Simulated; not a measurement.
# Gaps and decay in BeTe/ZnS stacks, part 2 of 5

Aim: gap, minibands and decay constants of BeTe/ZnS superlattices of several periods. The crystals are BeTe zinc blende(001) and ZnS zinc blende(001), on a common net of side 4.002 Å (+0.0 % and +3.9 % against typed lattice constants near PBE's). Layer spacings come from each crystal relaxed along the normal on that net, and the joins take bond lengths estimated from both crystals. The stacks are then relaxed. The first steps treat the bulk crystals alone.

PBE DFT, plane waves, PAW files (the session's first sound run).

So far, gap on path (eV): step 3 (band edges, strain -0.0001, crystal BeTe zinc blende(001)) 2.02.

### Step 4. Relaxing along the normal, strain 0.0385, crystal ZnS zinc blende(001)

System of this step: ZnS. Symmetry: I-4m2, No. 119, tetragonal system. Conventional cell: a = 4.002 Å, b = 4.002 Å, c = 5.303 Å, α = 90.00°, β = 90.00°, γ = 90.00°. Zn has 4 S at 2.40 Å nearest. Nearest to S lie 4 Zn at 2.40 Å. Farther neighbours and most contacts between anions are not listed.

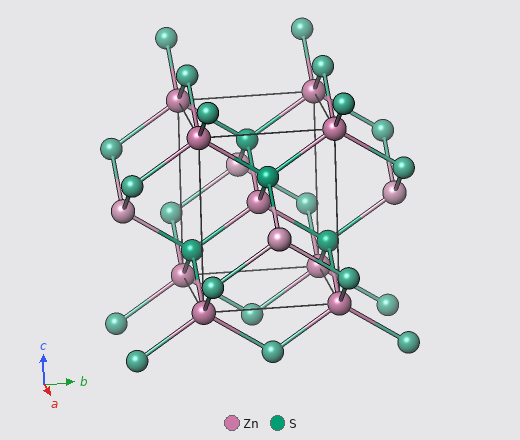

The cell of this step (zinc pink, sulfur teal). Some periodic images of atoms are drawn too.

The crystal is held to the common net and relaxed along the normal.

Input file input.yaml:

```yaml
crystal:
  lattice:
    - [4.002, 0.0, 0.0]
    - [0.0, 4.002, 0.0]
    - [0.0, 0.0, 5.3032221264]
  atoms:
    - { symbol: Zn, position: [0.0, 0.0, 0.0] }
    - { symbol: S, position: [0.5, 0.0, 0.25] }
    - { symbol: Zn, position: [0.5, 0.5, 0.5] }
    - { symbol: S, position: [0.0, 0.5, 0.75] }
kpoints:
  mp_grid: { grid: [6, 6, 4] }
scf:
  occupations: { method: fixed }
  max_iter: 120
hamiltonian:
  xc: pbe
output: {}
relax:
  f_tol: 0.01
  max_steps: 40
  cell: { fix: [a, b, angles] }
```

Launch:

```sh
dft run input.yaml --threads 4 --pin off --max-ram 10240MiB --backend cpu --events-out ev --progress --plain --runs-dir out
```

Numbers of over 12 decimals in the logs are rounded to 6 here.

Log:

```text
[...]
Crystal: 4 atoms, lattice volume = 84.936 Å³
Basis set: ecut = 420 eV, 1625 PW (Γ), exchange–correlation on 54×54×72 points (8 copies of the dense FFT grid, shifted against one another)
Bands: 22, of which v1, the nominal top of the filled ones, is band 18 counted from 1 (17 counted from 0)
Symmetry: 16 space group operations
[...]
k-points: 30 of 144 (time reversal used)
[...]
SCF iter   1: F=—  HF=-8445.392241 eV  |F-HF|=—  |Δ(HF+E_count)|=         —  Δρ=5.96e-4  dr2=4.53e-4  ethr=1.77e-3  ⟨swp⟩=5.0  Hψ=2708  notcnv=0  defer=50
[...]
SCF iter   7: F=-8445.392950 eV  HF=-8445.392950 eV  |F-HF|=3.19e-9  |Δ(HF+E_count)|=   2.97e-7  Δρ=3.94e-6  dr2=1.01e-8  ethr=2.78e-10  ⟨swp⟩=4.0  Hψ=2400  notcnv=0
SCF 1 converged in 7 iterations: F = -8445.392950 eV  dr2 = 1.01e-8
[...]
relax step   1: F+E_penalty+E_count = -8445.39294983 eV  Δ(F+E_penalty+E_count) = +0.000e0 eV  max|allowed force component| = 1.726e-16 eV/Å  Δτ_max = 0.0000 Å  P = -3.285 GPa  Ω = 84.936 Å³  fix = [a, b, alpha, beta, gamma]  reactions: a -4.101, b -4.101 GPa  (7 SCF iters, dr2 threshold 1.00e-7 eV, accepted)
Crystal: 4 atoms, lattice volume = 83.821 Å³
Basis set: ecut = 420 eV, 1617 PW (Γ), exchange–correlation on 54×54×72 points (8 copies of the dense FFT grid, shifted against one another)
[...]
SCF iter   1: F=—  HF=-8445.401354 eV  |F-HF|=—  |Δ(HF+E_count)|=         —  Δρ=6.44e-4  dr2=3.33e-4  ethr=9.40e-7  ⟨swp⟩=2.4  Hψ=3600  notcnv=0  defer=30
automatic band count: iteration 1 solves 21 bands in place of 22: the levels show a gap, and the empty bands left out lie too high to hold charge; the band table lists the bands solved (type scf.n_extra_bands for more)
[...]
SCF iter   2: F=—  HF=-8445.401429 eV  |F-HF|=—  |Δ(HF+E_count)|=   7.50e-5  Δρ=3.87e-4  dr2=1.36e-4  ethr=9.24e-7  ⟨swp⟩=1.0  Hψ=630  notcnv=0  defer=30
[...]
SCF iter   6: F=-8445.401449 eV  HF=-8445.401449 eV  |F-HF|=3.84e-8  |Δ(HF+E_count)|=   6.34e-7  Δρ=4.05e-6  dr2=1.72e-8  ethr=1.11e-9  ⟨swp⟩=4.0  Hψ=2370  notcnv=0
SCF 2 converged in 6 iterations: F = -8445.401449 eV  dr2 = 1.72e-8
relax step   2: F+E_penalty+E_count = -8445.40144880 eV  Δ(F+E_penalty+E_count) = -8.499e-3 eV  max|allowed force component| = 1.154e-16 eV/Å  Δτ_max = 0.0000 Å  P = -2.581 GPa  Ω = 83.821 Å³  energy of the carried Pulay correction = +3.920e-4 eV  fix = [a, b, alpha, beta, gamma]  reactions: a -3.535, b -3.535 GPa  (6 SCF iters, dr2 threshold 4.00e-7 eV, accepted)
Crystal: 4 atoms, lattice volume = 83.057 Å³
Basis set: ecut = 420 eV, 1609 PW (Γ), exchange–correlation on 54×54×72 points (8 copies of the dense FFT grid, shifted against one another)
[...]
SCF iter   5: F=-8445.403293 eV  HF=-8445.403293 eV  |F-HF|=1.97e-7  |Δ(HF+E_count)|=   6.58e-7  Δρ=1.65e-5  dr2=2.17e-7  ethr=1.11e-9  ⟨swp⟩=3.5  Hψ=2930  notcnv=0
SCF 3 converged in 5 iterations: F = -8445.403293 eV  dr2 = 2.17e-7
relax step   3: F+E_penalty+E_count = -8445.40329307 eV  Δ(F+E_penalty+E_count) = -1.844e-3 eV  max|allowed force component| = 1.726e-16 eV/Å  Δτ_max = 0.0000 Å  P = -2.072 GPa  Ω = 83.057 Å³  energy of the carried Pulay correction = +6.637e-4 eV  fix = [a, b, alpha, beta, gamma]  reactions: a -3.115, b -3.115 GPa  (5 SCF iters, dr2 threshold 4.00e-7 eV, accepted)
[...]
SCF iter   7: F=-8445.402630 eV  HF=-8445.402630 eV  |F-HF|=3.64e-12  |Δ(HF+E_count)|=  1.53e-10  Δρ=6.59e-8  dr2=2.04e-12  ethr=1.00e-12  ⟨swp⟩=4.1  Hψ=2408  notcnv=0
SCF 4 converged in 7 iterations: F = -8445.402630 eV  dr2 = 2.04e-12
relax step   4: F+E_penalty+E_count = -8445.40262998 eV  Δ(F+E_penalty+E_count) = +6.631e-4 eV  max|allowed force component| = 1.717e-16 eV/Å  Δτ_max = 0.0000 Å  P = -2.072 GPa  Ω = 83.057 Å³  fix = [a, b, alpha, beta, gamma]  reactions: a -3.115, b -3.115 GPa  stress off target by 1.38e-2 GPa on what of the cell is left free  SCF on the basis re-selected at this cell (its energy is not comparable with the rows above)  (7 SCF iters)
basis re-selected at this cell: Δ(F+E_penalty+E_count) = +6.631e-4 eV, ΔP = -0.001 GPa vs the last step (what re-selecting the basis moved, of the pressure what is left beyond the Pulay correction that the steps carried, after the strain that the cell walked since its last selection, with what the two solves' SCF thresholds leave and, on support functions, any second-order correction that the steps lacked; it is no m [...]
SCF converged after 7 iterations
Free energy (F): -8445.402630 eV
[...]
Internal energy: -8445.402630 eV  (E = F + TS)
E sigma→0 (E₀):  -8445.402630 eV
Fermi energy:    5.296553 eV
[...]
--- Stress (GPa, compression-positive) ---
       -3.115388       0.000000       0.000000
        0.000000      -3.115388       0.000000
        0.000000       0.000000       0.013826
  P = ⅓ Tr σ = -2.0723 GPa (-20.723 kbar)
--- Relaxed structure (3 steps of the walk, 3 accepted, 1 SCFs on fresh bases) ---
[...]
cell:  # Å, volume = 83.0567 Å³
    - [4.002, 0, 0]
    - [0, 4.002, 0]
    - [0, 0, 5.185859]
  atoms:
    - { symbol: Zn, position: [0, 0, 0] }
    - { symbol: S, position: [0.5, 0, 0.25] }
    - { symbol: Zn, position: [0.5, 0.5, 0.5] }
    - { symbol: S, position: [0, 0.5, 0.75] }
```

Run time: 5.7 s. Hardware: 4 threads of Arm Neoverse V1, shared host; peak memory 0.35 GiB; 21 s of CPU time.

Step by step:

```csv
step,energy less that of the first step (eV),largest force component (eV/Å),pressure (GPa),volume (Å³)
1,0.0000,0.0000,-3.29,84.94
2,-0.0085,0.0000,-2.58,83.82
3,-0.0103,0.0000,-2.07,83.06
4*,-0.0097,0.0000,-2.07,83.06
```

Relaxation steps marked * repeat the geometry before them on a plane-wave basis chosen anew for their cell, so energy and pressure can jump there.

Forces are held to the 16 operations that the run works with; a distortion that breaks them can't arise in this run.

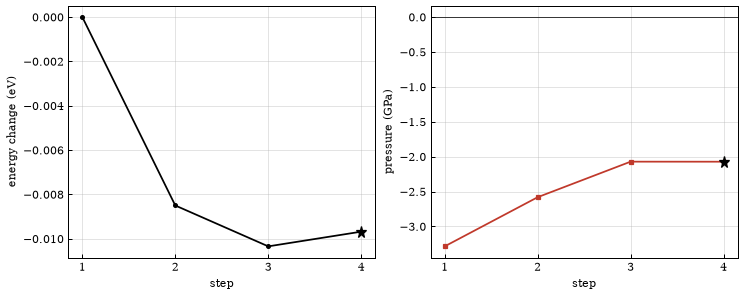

Energy and pressure along the relaxation. Stars mark steps on a basis chosen anew.

| conventional cell, symmetrised | before | after | change |
| --- | --- | --- | --- |
| a (Å) | 4.002 | 4.002 | +0.0 % |
| b (Å) | 4.002 | 4.002 | +0.0 % |
| c (Å) | 5.303 | 5.186 | -2.2 % |
| volume (Å³/atom) | 21.23 | 20.76 | -2.2 % |

Final coordinates:

```cif
data_structure
_symmetry_space_group_name_H-M 'P 1'
_symmetry_Int_Tables_number 1
_cell_length_a 4.0020
_cell_length_b 4.0020
_cell_length_c 5.1859
_cell_angle_alpha 90.000
_cell_angle_beta 90.000
_cell_angle_gamma 90.000
_cell_volume 83.06
loop_
_atom_site_label
_atom_site_type_symbol
_atom_site_fract_x
_atom_site_fract_y
_atom_site_fract_z
_atom_site_occupancy
Zn1 Zn 0.00000 0.00000 0.00000 1
S2 S 0.50000 0.00000 0.25000 1
Zn3 Zn 0.50000 0.50000 0.50000 1
S4 S 0.00000 0.50000 0.75000 1
```

Numbers from this step:

```yaml
free_energy: -8445.4026 eV
fermi_energy: 5.297 eV
pressure: -2.072 GPa
```

### Step 5. The bulk crystal and its band edges, strain 0.0385, crystal ZnS zinc blende(001)

The band edges of the next crystal.

Input file input.yaml:

```yaml
crystal:
  lattice:
    - [4.002, 0.0, 0.0]
    - [0.0, 4.002, 0.0]
    - [0.0, 0.0, 5.1858588981]
  atoms:
    - { symbol: Zn, position: [0.0, 0.0, 0.0] }
    - { symbol: S, position: [0.5, 0.0, 0.25] }
    - { symbol: Zn, position: [0.5, 0.5, 0.5] }
    - { symbol: S, position: [0.0, 0.5, 0.75] }
kpoints:
  mp_grid: { grid: [6, 6, 6] }
  band_path: { path: [VBM, CBM], npoints: 24 }
scf:
  occupations: { method: fixed }
  max_iter: 120
hamiltonian:
  xc: pbe
output:
  eigenvalues: true
checkpoint:
  write: ZnS.run
  compress: false
  write_wavefunctions: false
```

Log:

```text
[...]
Crystal: 4 atoms, lattice volume = 83.057 Å³
Basis set: ecut = 420 eV, 1609 PW (Γ)
Bands: 22, of which v1, the nominal top of the filled ones, is band 18 counted from 1 (17 counted from 0)
Symmetry: 16 space group operations
[...]
k-points: 40 of 216 (time reversal used)
[...]
SCF iter   1: F=—  HF=-8445.402562 eV  |F-HF|=—  |Δ(HF+E_count)|=         —  Δρ=5.79e-4  dr2=4.03e-4  ethr=1.77e-3  ⟨swp⟩=5.0  Hψ=3690  notcnv=0  defer=72
[...]
SCF iter   7: F=-8445.403004 eV  HF=-8445.403004 eV  |F-HF|=2.17e-9  |Δ(HF+E_count)|=   2.07e-7  Δρ=3.39e-6  dr2=7.84e-9  ethr=2.78e-10  ⟨swp⟩=4.0  Hψ=2804  notcnv=0
SCF 1 converged in 7 iterations: F = -8445.403004 eV  dr2 = 7.84e-9
[...]
SCF converged after 7 iterations
Free energy (F): -8445.403004 eV
[...]
Internal energy: -8445.403004 eV  (E = F + TS)
E sigma→0 (E₀):  -8445.403004 eV
Fermi energy:    5.296368 eV
[...]
--- Band table (eV; the first three rows and the last of 40) ---
  k-point 0: bands = [... 14 lower, 2.8312, 5.0473, 5.0473, 5.2964, 6.9986, 8.4282, 8.6537, 11.5853]
  k-point 1: bands = [... 14 lower, 2.9592, 4.6786, 4.8601, 4.8601, 7.6985, 8.4998, 8.8989, 11.1570]
  k-point 2: bands = [... 14 lower, 3.3156, 3.7252, 4.3936, 4.3936, 8.7777, 8.8143, 9.3955, 10.3189]
  k-point 39: bands = [... 14 lower, 2.5995, 2.5995, 2.6865, 2.6865, 11.2072, 11.2072, 11.2236, 11.2236]
```

Wall time 6.4 s (4 threads); peak memory 0.34 GiB.

Numbers from this step:

```
free energy         : -8445.4030 eV
Fermi energy        : 5.296 eV
gap on the k-mesh   : 1.702 eV
gap on path         : 1.702 eV, by band count; negative where bands overlap
edge places on path : 0, 0 1/A along the path
```

Levels at VBM (eV): -6.31, -6.31, -6.29, -6.27, -6.01, -6.01, -5.88, -5.86, -5.79, -5.59, -4.17, -2.47, -2.47, -0.25, -0.25, 0.00, 1.70, 3.13, 3.36, 6.29.

The searched edges give 1.70 eV, as on the mesh.

### Step 6. Relaxing the interfaces, stack BeTe 4 / ZnS 4, atomic layers of each crystal 4×4

System of this step: BeTe (4) / ZnS (4). The cell holds 8 atoms: 2 Te, 2 Be, 2 S and 2 Zn. Its edges and angles: a = 4.002 Å, b = 4.002 Å, c = 10.786 Å, α = 90.0°, β = 90.0°, γ = 90.0°. Regions: 0: BeTe, 4 atoms (2 Te and 2 Be); 1: ZnS, 4 atoms (2 S and 2 Zn). The structure's axis is c.

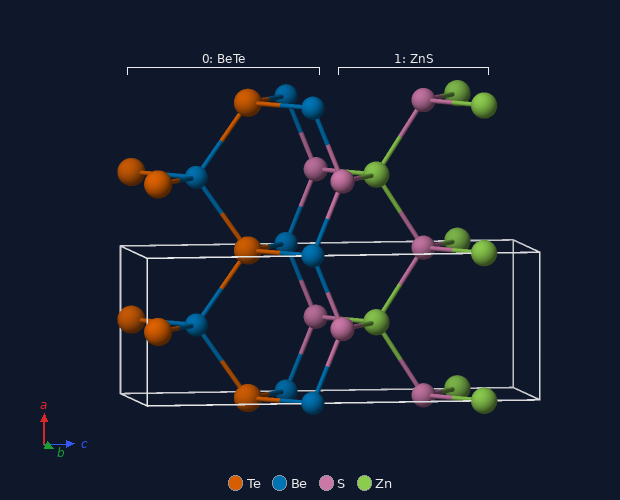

The cell of this step (tellurium orange, beryllium blue, sulfur pink, zinc green). 2×1×1 cells are drawn. Some periodic images of atoms are drawn too.

The stack is relaxed at a fixed cell, since the spacings at the joins were only estimated. The total length stays as laid.

Input file input.yaml:

```yaml
crystal:
  lattice:
    - [4.002, 0.0, 0.0]
    - [0.0, 4.002, 0.0]
    - [0.0, 0.0, 10.7855847646]
  atoms:
    - { symbol: Te, position: [0.5, 0.0, 0.0] }
    - { symbol: Be, position: [0.5, 0.5, 0.1313532524] }
    - { symbol: Te, position: [0.0, 0.5, 0.2627065048] }
    - { symbol: Be, position: [0.0, 0.0, 0.3940597572] }
    - { symbol: S, position: [0.5, 0.0, 0.4695267742] }
    - { symbol: Zn, position: [0.5, 0.5, 0.5897302451] }
    - { symbol: S, position: [0.0, 0.5, 0.709933716] }
    - { symbol: Zn, position: [0.0, 0.0, 0.8301371869] }
kpoints:
  mp_grid: { grid: [6, 6, 2] }
scf:
  occupations: { method: fixed }
  max_iter: 120
hamiltonian:
  xc: pbe
output:
  eigenvalues: false
  forces: true
relax:
  f_tol: 0.02
  max_steps: 40
```

Log:

```text
settings of this run that can trade accuracy for cost: output.eigenvalues: false. Do not mix this run's numbers with those of runs without the same settings; the input reference describes each key
[...]
Crystal: 8 atoms, lattice volume = 172.742 Å³
Basis set: ecut = 420 eV, 3349 PW (Γ), exchange–correlation on 54×54×150 points (8 copies of the dense FFT grid, shifted against one another)
Bands: 44, of which v1, the nominal top of the filled ones, is band 36 counted from 1 (35 counted from 0)
Symmetry: 4 space group operations
[...]
k-points: 32 of 72
[...]
SCF iter   1: F=—  HF=-22592.051888 eV  |F-HF|=—  |Δ(HF+E_count)|=         —  Δρ=1.21e-3  dr2=1.47e-2  ethr=1.77e-3  ⟨swp⟩=5.5  Hψ=5319  notcnv=0  defer=179
[...]
SCF iter   6: F=-22592.048451 eV  HF=-22592.048451 eV  |F-HF|=9.77e-8  |Δ(HF+E_count)|=   2.16e-6  Δρ=2.61e-5  dr2=1.22e-6  ethr=9.59e-9  ⟨swp⟩=3.2  Hψ=5320  notcnv=0
SCF 1 converged in 6 iterations: F = -22592.048451 eV  dr2 = 1.22e-6
[...]
relax step   1: F+E_penalty+E_count = -22592.04845127 eV  Δ(F+E_penalty+E_count) = +0.000e0 eV  max|allowed force component| = 8.492e-1 eV/Å  Δτ_max = 0.0000 Å  (6 SCF iters, dr2 threshold 1.00e-5 eV, accepted)
[...]
SCF iter   6: F=-22592.135494 eV  HF=-22592.135486 eV  |F-HF|=7.33e-6  |Δ(HF+E_count)|=   5.07e-5  Δρ=6.08e-5  dr2=9.98e-6  ethr=6.26e-8  ⟨swp⟩=3.0  Hψ=5373  notcnv=0
SCF 2 converged in 6 iterations: F = -22592.135494 eV  dr2 = 9.98e-6
[...]
relax step   2: F+E_penalty+E_count = -22592.13549352 eV  Δ(F+E_penalty+E_count) = -8.704e-2 eV  max|allowed force component| = 5.961e-1 eV/Å  Δτ_max = 0.1950 Å  (6 SCF iters, dr2 threshold 4.51e-5 eV, accepted)
SCF iter   1: F=—  HF=-22592.215381 eV  |F-HF|=—  |Δ(HF+E_count)|=         —  Δρ=4.43e-3  dr2=2.16e-2  ethr=2.88e-4  ⟨swp⟩=4.9  Hψ=3674  notcnv=0  defer=94
[...]
SCF iter   5: F=-22592.211364 eV  HF=-22592.211361 eV  |F-HF|=2.84e-6  |Δ(HF+E_count)|=   1.92e-5  Δρ=6.56e-5  dr2=1.53e-5  ethr=3.08e-8  ⟨swp⟩=3.1  Hψ=5604  notcnv=0
SCF 3 converged in 5 iterations: F = -22592.211364 eV  dr2 = 1.53e-5
relax step   3: F+E_penalty+E_count = -22592.21136376 eV  Δ(F+E_penalty+E_count) = -7.587e-2 eV  max|allowed force component| = 1.435e-1 eV/Å  Δτ_max = 0.0819 Å  (5 SCF iters, dr2 threshold 2.22e-5 eV, accepted)
[...]
relax step   4: F+E_penalty+E_count = -22592.21440263 eV  Δ(F+E_penalty+E_count) = -3.039e-3 eV  max|allowed force component| = 3.166e-2 eV/Å  Δτ_max = 0.0141 Å  (6 SCF iters, dr2 threshold 1.29e-6 eV, accepted)
SCF iter   1: F=—  HF=-22592.214486 eV  |F-HF|=—  |Δ(HF+E_count)|=         —  Δρ=2.10e-4  dr2=3.96e-5  ethr=1.11e-6  ⟨swp⟩=3.2  Hψ=2809  notcnv=0  defer=96
[...]
SCF iter   5: F=-22592.214561 eV  HF=-22592.214561 eV  |F-HF|=5.65e-9  |Δ(HF+E_count)|=   6.46e-8  Δρ=3.09e-6  dr2=2.98e-8  ethr=1.39e-10  ⟨swp⟩=4.8  Hψ=4757  notcnv=0
SCF 5 converged in 5 iterations: F = -22592.214561 eV  dr2 = 2.98e-8
relax step   5: F+E_penalty+E_count = -22592.21456110 eV  Δ(F+E_penalty+E_count) = -1.585e-4 eV  max|allowed force component| = 6.286e-3 eV/Å  Δτ_max = 0.0046 Å  (5 SCF iters, accepted)
SCF converged after 5 iterations
Free energy (F): -22592.214561 eV
[...]
Internal energy: -22592.214561 eV  (E = F + TS)
E sigma→0 (E₀):  -22592.214561 eV
Fermi energy:    6.744323 eV
[...]
--- Forces (eV/Å), atoms counted from 1 ---
  atom   1  Te     0.00000000     0.00000000     0.00298729
  atom   2  Be    -0.00000000     0.00000000    -0.00159509
  atom   3  Te    -0.00000000     0.00000000    -0.00377119
  atom   4  Be     0.00000000     0.00000000     0.00342859
  atom   5  S      0.00000000     0.00000000     0.00061137
  atom   6  Zn     0.00000000     0.00000000     0.00279745
  atom   7  S      0.00000000     0.00000000     0.00184506
  atom   8  Zn    -0.00000000     0.00000000    -0.00628307
  max |Σ_I F_I| component: 2.04e-5 eV/Å
--- Relaxed structure (5 steps of the walk, 5 accepted, 0 SCFs on fresh bases) ---
  F+E_penalty+E_count = -22592.21456110 eV   max|allowed force component| = 6.286e-3 eV/Å
  atoms:
    - { symbol: Te, position: [0.5, 0.0, -0.0057238] }
    - { symbol: Be, position: [0.5, 0.5, 0.122513] }
    - { symbol: Te, position: [-4.504746571229095e-18, 0.5, 0.252670] }
    - { symbol: Be, position: [-4.9568387781198626e-18, 0.0, 0.383015] }
    - { symbol: S, position: [0.5, 0.0, 0.478674] }
    - { symbol: Zn, position: [0.5, 0.5, 0.599076] }
    - { symbol: S, position: [3.94076667852431e-18, 0.5, 0.718714] }
    - { symbol: Zn, position: [3.757704000857843e-18, 0.0, 0.838510] }
[...]
```

The job ended after 24 s (4 threads; peak memory 0.56 GiB; 95 s of CPU time).

Relaxation path:

```csv
step,energy less that of the first step (eV),largest force component (eV/Å)
1,0.0000,0.8492
2,-0.0870,0.5961
3,-0.1629,0.1435
4,-0.1660,0.0317
5,-0.1661,0.0063
```

The run keeps the 4 symmetry operations that it works with, so distortions that break them were not tested.

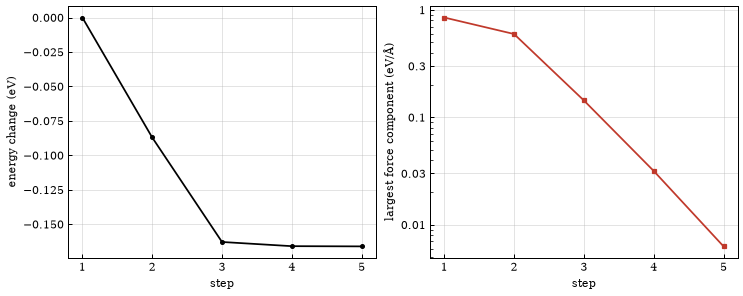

Energy and largest force along the relaxation.

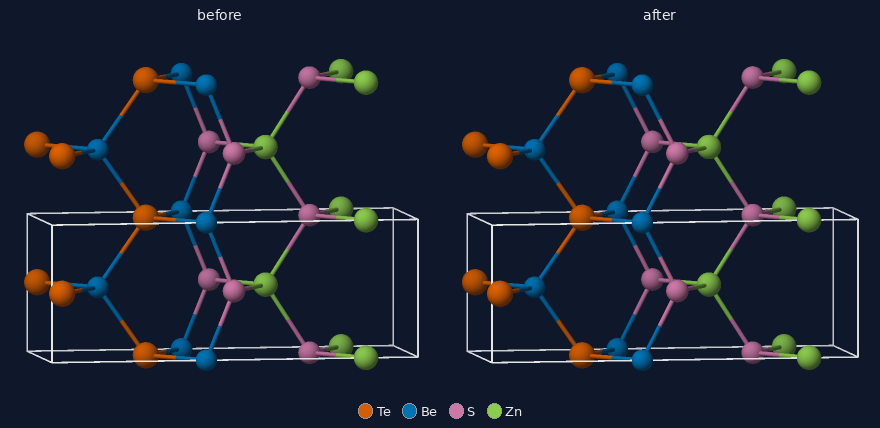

Before and after, at one scale.

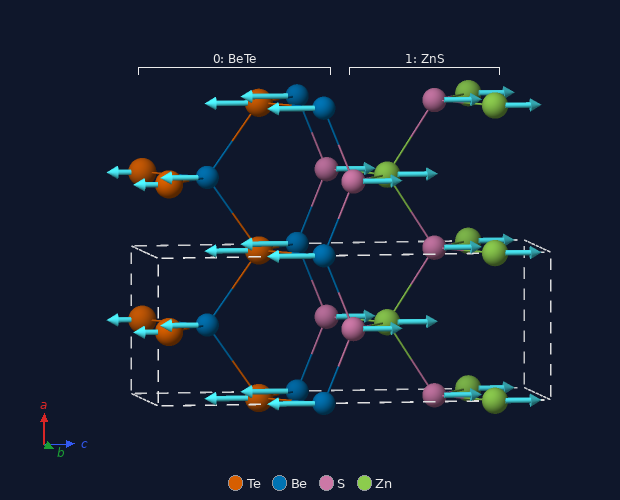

Displacements in the relaxation, exaggerated; the longest in the cell stands for 0.12 Å. 2×1×1 cells are drawn. Some periodic images of atoms are drawn too.

The atoms that moved most (Å):

| atom | dx | dy | dz | length |
| --- | --- | --- | --- | --- |
| Be4 | 0.000 | 0.000 | -0.119 | 0.119 |
| Te3 | 0.000 | 0.000 | -0.108 | 0.108 |
| Zn6 | 0.000 | 0.000 | 0.101 | 0.101 |
| S5 | 0.000 | 0.000 | 0.099 | 0.099 |
| Be2 | 0.000 | 0.000 | -0.095 | 0.095 |
| S7 | 0.000 | 0.000 | 0.095 | 0.095 |
| Zn8 | 0.000 | 0.000 | 0.090 | 0.090 |
| Te1 | 0.000 | 0.000 | -0.062 | 0.062 |

Numbers from this step:

```
free energy  : -22592.2146 eV
Fermi energy : 6.744 eV
```

The largest force component on a free atom ends at 0.0063 eV/Å.

(Part 2 of 5 ends here.)

[Logs are printed without paths, hosts, clocks, repeated set-up lines and the standing remarks that a program may print on its own settings, such as how far it seeks lower states.]

[Hosts, paths, dates, database ids (printed as entryN), source tags and the programs' standing remarks are cut or masked in the printed files.]
